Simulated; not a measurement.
# C$_{6}$H$_{14}$N$_{2}$Ni: what the fields show

Input file:

```
crystal:
  periodic: [false, false, false]
  atoms:
    - {symbol: Ni, position_ang: [-0.417306, -0.420371, -0.028224]}
    - {symbol: N, position_ang: [1.523578, -0.277177, -0.036623]}
    - {symbol: C, position_ang: [2.477947, -1.362180, 0.057316]}
    - {symbol: C, position_ang: [1.967493, 0.958494, 0.054412]}
    - {symbol: C, position_ang: [0.951963, 1.974188, 0.003292]}
    - {symbol: N, position_ang: [-0.284206, 1.526387, 0.003041]}
    - {symbol: C, position_ang: [-1.370202, 2.474818, -0.126422]}
    - {symbol: H, position_ang: [2.214650, -2.014661, 0.914653]}
    - {symbol: H, position_ang: [3.522575, -1.003552, 0.180525]}
    - {symbol: H, position_ang: [2.415318, -1.999769, -0.847996]}
    - {symbol: H, position_ang: [3.041083, 1.199291, 0.172761]}
    - {symbol: H, position_ang: [1.195064, 3.052505, -0.045698]}
    - {symbol: H, position_ang: [-1.019204, 3.529175, -0.118674]}
    - {symbol: H, position_ang: [-1.913956, 2.284190, -1.075217]}
    - {symbol: H, position_ang: [-2.106728, 2.325001, 0.688169]}
    - {symbol: C, position_ang: [-2.295324, -0.472777, 0.369804]}
    - {symbol: H, position_ang: [-2.470711, 0.229270, 1.215479]}
    - {symbol: H, position_ang: [-2.716071, -1.460122, 0.642876]}
    - {symbol: H, position_ang: [-2.855009, -0.101736, -0.518768]}
    - {symbol: C, position_ang: [-0.477095, -2.315715, -0.333573]}
    - {symbol: H, position_ang: [0.301245, -2.566454, -1.087993]}
    - {symbol: H, position_ang: [-1.448374, -2.707219, -0.695580]}
    - {symbol: H, position_ang: [-0.236722, -2.851567, 0.612459]}
basis:
  gaussian: {orbitals: def2-TZVP, initial_orbitals: start.molden}
hamiltonian: {xc: pbe0, dispersion: d4}
scf: {omitted_lower_state_checks: [starts]}
output: {orbitals: {seedname: orbitals}}
```

Command:

```sh
dft run in.yaml --threads 4 --pin off --events-out ev --progress --plain --max-ram 9574MiB
```

Geometry: PBE-D4/def2-SVP.

All numbers below come from an electronic-structure code, RKS PBE0-D4/def2-TZVP.

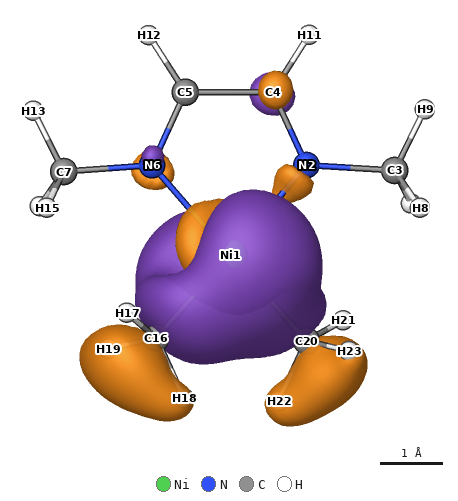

Figure 1. The HOMO at ±0.08 Å⁻³ᐟ² (orange and purple are the two phases), seen at a tilt.

> Describe this orbital and give its energy.

It lies mainly on Ni1 (about 75 %), C16 (about 10 %) and C20 (about 5 %). Its energy is −5.71 eV.

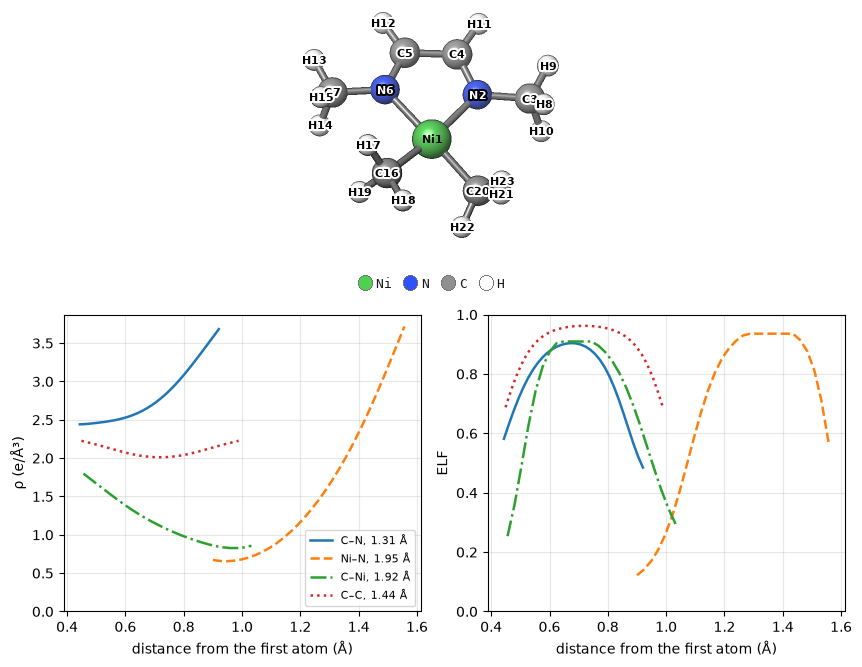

Figure 2. Total electron density and electron localisation function along straight lines between neighbouring atoms. The curves leave out the atomic cores. The structure is drawn too.

> What can be read from the curves?

C–N (1.31 Å): ρ is about 2.6 e/Å³ halfway; the ELF peaks at about 0.90 between the atoms (localised, covalent bonding).
Ni–N (1.95 Å): ρ at the midpoint is about 0.66 e/Å³; the ELF peaks at about 0.95 in the valence shell of N, 0.7 Å from its nucleus, and is about 0.20 at the midpoint.
C–Ni (1.92 Å): ρ is about 0.83 e/Å³ halfway; the ELF peaks at about 0.90 in the valence shell of C, 0.6 Å from its nucleus, and is about 0.50 at the midpoint.
C–C (1.44 Å): ρ is about 2 e/Å³ halfway; the ELF peaks at about 0.95 between the atoms (a covalent bond).

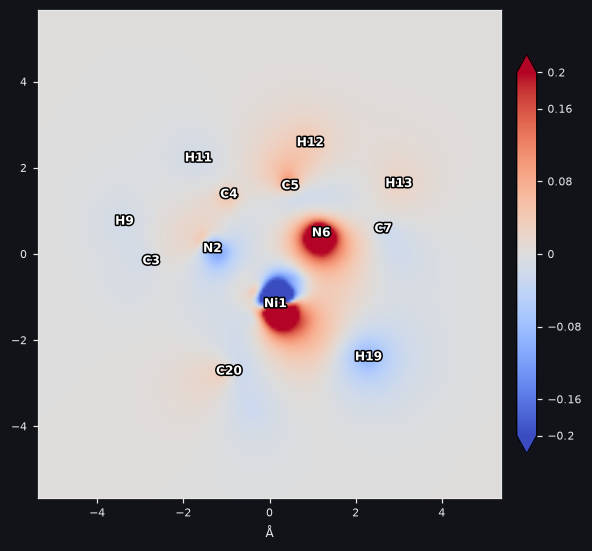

Figure 3. One frontier orbital on the plane of atoms N2, C4 and C5 (values in Å⁻³ᐟ²; the overall sign is arbitrary).

> Which orbital is it: HOMO or LUMO?

The LUMO, at −2.69 eV. Its weight (Hirshfeld) is mainly on N2 (about 20 %), N6 (about 20 %), Ni1 (about 15 %), C5 (about 15 %) and C4 (about 15 %).

The PBE0-D4/def2-TZVP single point behind this (23 atoms in its input) took 11 s of wall time on 4 threads of Intel Xeon 6975P-C. The host was shared, so the time is rough. The program was a development build.
